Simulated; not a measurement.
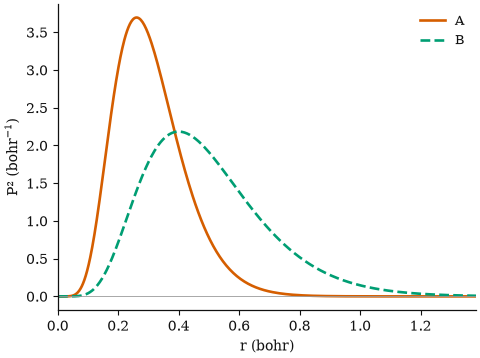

Two nuclei with the same 54 electrons, [Kr] 4d10 4f8 (4f5/2: 6, 4f7/2: 2), were computed: Pu⁴⁰⁺; W²⁰⁺. The calculation used the in-house radial solver at this level: Dirac Kohn-Sham, PBEsol, spin-unpolarised, spherical densities, finite nucleus.

The plot shows P² of the 4f7/2 orbital in both runs (large components where relativistic).

Which curve belongs to which run?

A is Pu⁴⁰⁺ (⟨r⟩ = 0.308 bohr, eigenvalue −1813 eV); B is W²⁰⁺ (⟨r⟩ = 0.494 bohr, eigenvalue −524.6 eV). The larger nuclear charge pulls the orbital in.

Cost: of two timed runs behind this, the shorter took 0.09 s of wall time and the longer 0.1 s, on one thread (processor not recorded).
